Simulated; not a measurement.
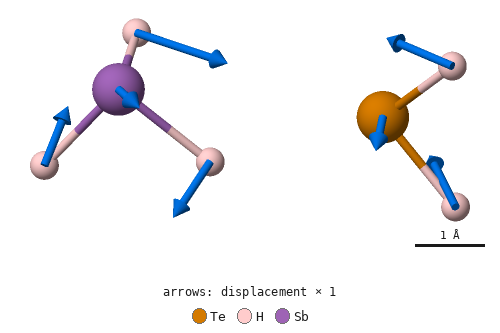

This is a relaxation of SbH$_{5}$Te. The starting structure is drawn; blue arrows show the displacements, at their true length. The two geometries are superimposed by the best rigid fit.

The picture is a ball-and-stick view, seen at a tilt.

All numbers below come from RKS PBE0-D4/def2-TZVP.

Input
```yaml
crystal:
  periodic: [false, false, false]
  atoms:
    - {symbol: Te, position_ang: [0.129361, 0.130628, -2.284033]}
    - {symbol: H, position_ang: [0.638736, 0.856872, -3.712405]}
    - {symbol: H, position_ang: [-0.758413, -0.971586, -3.190714]}
    - {symbol: Sb, position_ang: [0.672204, 0.207933, 2.046895]}
    - {symbol: H, position_ang: [-0.552327, -0.562901, 1.091548]}
    - {symbol: H, position_ang: [-0.521839, 1.267727, 2.722811]}
    - {symbol: H, position_ang: [0.392278, -0.928674, 3.325898]}
basis:
  gaussian: {orbitals: def2-TZVP}
hamiltonian: {xc: pbe0, dispersion: d4}
relax: {f_tol: 0.005, max_steps: 200}
```

Run as
```bash
dft run in.yaml --threads 4 --pin off --events-out ev --progress --plain --max-ram 9574MiB
```

Q: What happened in the run?

A: The largest move after the best rigid fit is that of H6, 1.68 Å. By element the largest moves are H 1.68 Å, Te 0.63 Å, Sb 0.53 Å. Some distances before and after: Sb4–H5 1.734 → 1.706 Å, Te1–H2 1.681 → 1.656 Å, Sb4–H7 1.734 → 1.715 Å. After 46 accepted moves (53 points after the start) the energy has fallen by 0.077 eV. The largest force component goes from 0.66 to 0.0027 eV/Å. The line search rejected the trial steps at points 4, 13, 16, 18, 23, 30, 33 of the run, counted from 0.

Limits of the set-up: the start holds two separate molecules, 3.5 Å apart at their closest, whose relative position is a soft coordinate.

Timing: the PBE0-D4/def2-TZVP relaxation behind this (7 atoms in its input) took 58 s of wall time on 4 threads of AMD EPYC 7B13. The host was shared, so the time is rough. The program was a development build.
